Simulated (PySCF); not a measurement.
## C2H8Si2: spin–spin coupling calculation

C2H8Si2, SMILES C1[SiH2]C[SiH2]1, computed with PW91/IGLO-III indirect spin-spin coupling, non-relativistic, gas phase (PySCF 2.14.0).

The geometry comes from this level: GFN2-xTB. It belongs to a series of runs on one base structure; here: PW91/IGLO-III; grid level 4. Figures and captions count atoms from 1; the log counts them from 0 in places.

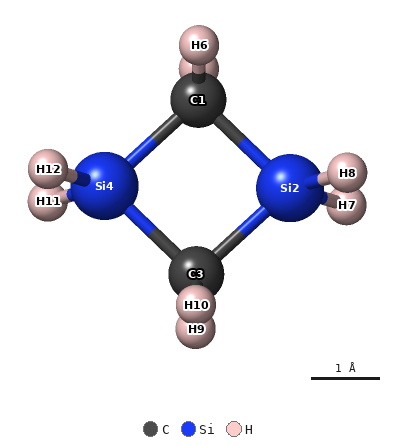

*The structure as given in the input (ball-and-stick view, seen at a tilt; atoms are numbered from 1 in the order of the input).*

Bond lengths as drawn: C–H 1.09 Å, C–Si 1.92 Å and H–Si 1.47 Å.

## Input
```
{"job": {"kind": "j", "xc": "PW91", "basis": "IGLO-III", "grid": 4}, "charge": 0, "multiplicity": 1}
C      0.256101     0.375446     1.245991
Si     1.345377    -0.263091    -0.199378
C     -0.256482    -0.377069    -1.249850
Si    -1.345399     0.264032     0.194298
H      0.503938     1.377460     1.587413
H      0.260989    -0.258203     2.129580
H      2.329497     0.703612    -0.693348
H      2.004189    -1.548005     0.051993
H     -0.263284     0.254297    -2.134912
H     -0.501715    -1.380954    -1.587753
H     -1.998969     1.550872    -0.058674
H     -2.333043    -0.699082     0.688612
```

The first line tells a small driver script what to run in PySCF; the rest is the geometry in Å.

Machine: 1 CPU thread, shared host.

Command:
```bash
OMP_NUM_THREADS=1 python <driver script> task.json out
```

## Output
```
coarse grid: 10384 points
cycle   1  E = -659.8491023996  dE =  8.406e-02  |g| = 7.330e-01  |ddm| = 2.485e+00
cycle   2  E = -659.4798898864  dE =  3.692e-01  |g| = 1.309e+00  |ddm| = 1.440e+00
cycle   3  E = -659.9737673480  dE = -4.939e-01  |g| = 1.375e-01  |ddm| = 1.109e+00
cycle   4  E = -659.9789221006  dE = -5.155e-03  |g| = 3.791e-02  |ddm| = 1.253e-01
cycle   5  E = -659.9792221175  dE = -3.000e-04  |g| = 1.089e-02  |ddm| = 3.978e-02
cycle   6  E = -659.9792633871  dE = -4.127e-05  |g| = 8.640e-04  |ddm| = 1.277e-02
cycle   7  E = -659.9792636154  dE = -2.283e-07  |g| = 1.766e-04  |ddm| = 9.327e-04
final grid: 240720 points
cycle   8  E = -659.9867711625  dE = -7.688e-05  |g| = 8.550e-03  |ddm| = 4.879e-02
cycle   9  E = -659.9867321228  dE =  3.904e-05  |g| = 1.456e-02  |ddm| = 1.403e-02
cycle  10  E = -659.9867857746  dE = -5.365e-05  |g| = 1.455e-03  |ddm| = 1.010e-02
cycle  11  E = -659.9867863160  dE = -5.414e-07  |g| = 1.879e-04  |ddm| = 1.076e-03
cycle  12  E = -659.9867863226  dE = -6.567e-09  |g| = 7.856e-05  |ddm| = 2.059e-04
cycle  13  E = -659.9867863246  dE = -1.979e-09  |g| = 9.141e-06  |ddm| = 8.105e-05
cycle  14  E = -659.9867863246  dE = -2.512e-11  |g| = 1.518e-06  |ddm| = 9.210e-06
```

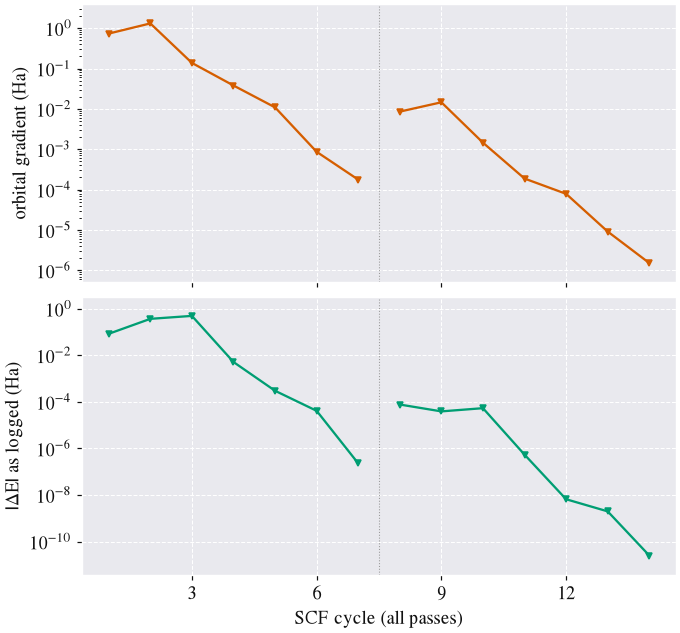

*Convergence of the self-consistent field: orbital gradient and size of the energy change against the SCF cycle. The dotted line marks the change from a coarse to the final integration grid.*

The first 7 cycles use a coarse grid, the final grid takes over at cycle 8, and the field converges after 14 cycles in all.

```
converged SCF energy = -659.9867863246

Indirect spin-spin couplings (Hz)
  i      j    bonds     total        FC       PSO       DSO        SD
  0 C    1 Si   1    -24.771   -23.664     0.410    -0.092    -1.426
  0 C    2 C    2     10.770    10.815    -0.067     0.022         -
  0 C    3 Si   1    -24.838   -23.728     0.407    -0.092    -1.426
  0 C    4 H    1    109.643   107.270     1.556     0.817         -
  0 C    5 H    1    109.703   107.330     1.556     0.817         -
  0 C    6 H    2      2.896     2.884     0.255    -0.243         -
  0 C    7 H    2      2.903     2.890     0.257    -0.244         -
  0 C    8 H    3      3.803     3.883     0.229    -0.310         -
  0 C    9 H    3      3.691     3.771     0.228    -0.307         -
  0 C   10 H    2      2.892     2.879     0.256    -0.243         -
  0 C   11 H    2      2.904     2.892     0.255    -0.243         -
  1 Si   2 C    1    -24.807   -23.698     0.409    -0.092    -1.426
  1 Si   3 Si   2    -12.309   -12.197    -0.285     0.001     0.172
  1 Si   4 H    2      4.649     4.915    -0.152     0.126    -0.240
  1 Si   5 H    2      4.629     4.899    -0.155     0.127    -0.242
  1 Si   6 H    1   -183.438  -183.968     0.945    -0.236    -0.178
  1 Si   7 H    1   -183.609  -184.140     0.945    -0.236    -0.177
  1 Si   8 H    2      4.589     4.857    -0.154     0.127    -0.241
  1 Si   9 H    2      4.669     4.937    -0.153     0.126    -0.241
  1 Si  10 H    3     -3.631    -3.868    -0.052     0.244     0.045
  1 Si  11 H    3     -3.699    -3.936    -0.053     0.245     0.045
  2 C    3 Si   1    -24.828   -23.724     0.412    -0.092    -1.425
  2 C    4 H    3      3.766     3.846     0.229    -0.309         -
  2 C    5 H    3      3.721     3.800     0.229    -0.308         -
  2 C    6 H    2      2.900     2.888     0.255    -0.243         -
  2 C    7 H    2      2.899     2.887     0.256    -0.244         -
  2 C    8 H    1    109.808   107.437     1.553     0.817         -
  2 C    9 H    1    109.590   107.214     1.558     0.818         -
  2 C   10 H    2      2.921     2.909     0.256    -0.244         -
  2 C   11 H    2      2.897     2.884     0.256    -0.244         -
  3 Si   4 H    2      4.598     4.867    -0.155     0.127    -0.241
  3 Si   5 H    2      4.618     4.886    -0.154     0.127    -0.241
  3 Si   6 H    3     -3.618    -3.854    -0.052     0.244     0.045
  3 Si   7 H    3     -3.705    -3.942    -0.053     0.245     0.045
  3 Si   8 H    2      4.626     4.894    -0.153     0.127    -0.241
  3 Si   9 H    2      4.640     4.907    -0.153     0.126    -0.241
  3 Si  10 H    1   -183.560  -184.091     0.945    -0.236    -0.178
  3 Si  11 H    1   -183.564  -184.095     0.945    -0.236    -0.178
  4 H    5 H    2    -15.058   -15.546     2.527    -2.039         -
  4 H    6 H    3      4.776     4.800    -0.019    -0.005         -
  4 H    7 H    3      3.375     3.521     1.718    -1.864         -
  4 H    8 H    4      3.116     3.212     1.006    -1.103         -
  4 H    9 H    4     -1.972    -1.852     1.859    -1.979         -
  4 H   10 H    3      4.747     4.772    -0.015    -0.010         -
  4 H   11 H    3      3.395     3.540     1.719    -1.865         -
  5 H    6 H    3      3.410     3.556     1.722    -1.868         -
  5 H    7 H    3      4.742     4.767    -0.011    -0.015         -
  5 H    8 H    4     -1.974    -1.855     1.860    -1.979         -
  5 H    9 H    4      3.088     3.184     0.998    -1.094         -
  5 H   10 H    3      3.394     3.540     1.720    -1.866         -
  5 H   11 H    3      4.756     4.781    -0.016    -0.009         -
  6 H    7 H    2     10.597    10.920     1.724    -2.047         -
  6 H    8 H    3      4.750     4.774    -0.015    -0.010         -
  6 H    9 H    3      3.412     3.558     1.723    -1.869         -
  6 H   10 H    4      1.330     1.438     0.639    -0.747         -
  6 H   11 H    4      0.771     0.972     1.535    -1.736         -
  7 H    8 H    3      3.368     3.514     1.718    -1.863         -
  7 H    9 H    3      4.763     4.788    -0.017    -0.008         -
  7 H   10 H    4      0.781     0.983     1.534    -1.736         -
  7 H   11 H    4      1.358     1.467     0.647    -0.755         -
  8 H    9 H    2    -15.025   -15.514     2.532    -2.044         -
  8 H   10 H    3      4.739     4.764    -0.014    -0.011         -
  8 H   11 H    3      3.371     3.517     1.719    -1.865         -
  9 H   10 H    3      3.416     3.562     1.724    -1.871         -
  9 H   11 H    3      4.772     4.797    -0.016    -0.009         -
 10 H   11 H    2     10.604    10.928     1.727    -2.051         -
```

## Results in brief

| quantity | value |
| --- | --- |
| outcome | converged |
| total energy | −659.986786 hartree |
| HOMO | −6.73 eV |
| LUMO | −1.00 eV |
| dipole moment | 0.00 D |
| wall time | 37 s |
| peak memory | 0.73 GiB |

## Notes

Settings chosen away from the usual ones: PW91/IGLO-III; grid level 4.

Hardware used: one thread of Intel Xeon Platinum 8488C. The machine was shared with other jobs.
